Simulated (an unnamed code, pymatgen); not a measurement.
# From a powder pattern to the unit cell

Radiation: neutrons of λ = 1.909 Å. One phase. It contains Hg and Mo. Its calculated density is 12.43 g/cm³.

Simulated with pymatgen: kinematic powder neutron diffraction, constant wavelength, bound coherent scattering lengths of natural elements, Lorentz factor 1/(sin² θ cos θ), nuclear scattering alone; isotropic B of 0.94 Å² (Hg) and 1.38 Å² (Mo). Listed are lines of intensity 2 or more between 0° and 90°.

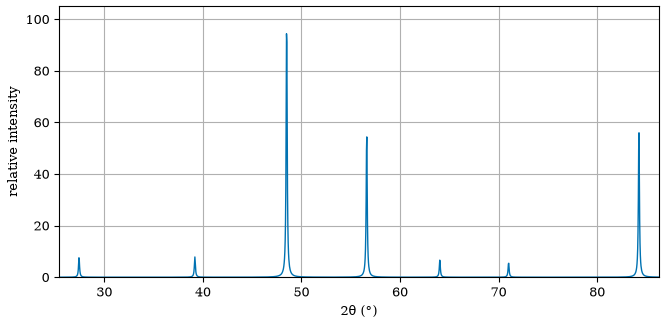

2θ in degrees (relative intensity): 27.433 (7.7), 39.186 (7.8), 48.498 (100), 56.619 (56), 64.039 (6.7), 71.016 (5.7), 84.238 (57)

Find the lattice, the cell and the symmetry.

Take 1/d² = (2 sin θ/λ)² for each line. The values are whole multiples N of one number, 0.061713 Å⁻², so the metric is cubic with N = h² + k² + l².

```
2θ (°)  1/d² (Å⁻²)  N  hkl  a = d√N (Å)
27.433     0.06171  1  100       4.0254
39.186     0.12343  2  110       4.0254
48.498     0.18514  3  111       4.0254
56.619     0.24685  4  200       4.0254
64.039     0.30856  5  210       4.0255
71.016     0.37028  6  211       4.0254
84.238     0.49371  8  220       4.0254
```

Cell: a = 4.0254 Å; volume 65.2 Å³.

In the true structure no condition holds for general hkl: the lattice is primitive. The space group sets no further condition on zones or rows. Absences alone leave P23, Pm-3, P432, P-43m and Pm-3m; intensities must choose among them.

The cell's mass is ρV/1.6605 = 488 u, which 1 × HgMo3 (488.41 u each) matches.

Structure used (HgMo3, Pm-3m (no. 221)):

| site | atom | x | y | z |
| --- | --- | --- | --- | --- |
| 1a | Hg | 0 | 0 | 0 |
| 3c | Mo | 1/2 | 1/2 | 0 |

A made-up structure: cell and coordinates come from a r2SCAN relaxation of a made-up starting structure.

Measured cost of the runs behind these results (HgMo3), all on 4 threads of Arm Neoverse V2, shared host:

| program | run | level | atoms | k-mesh | cutoff | wall time |
| --- | --- | --- | --- | --- | --- | --- |
| pymatgen | neutron powder pattern | – | – | – | – | 1.2 s |
| unnamed code | cell relaxation | r2SCAN | 4 | 7×7×7 | 500 eV | 7.9 s |

[Logs are printed without paths, hosts, clocks, repeated set-up lines and the standing remarks that a program may print on its own settings, such as how far it seeks lower states.]

[A formula made up here can match a known compound.]
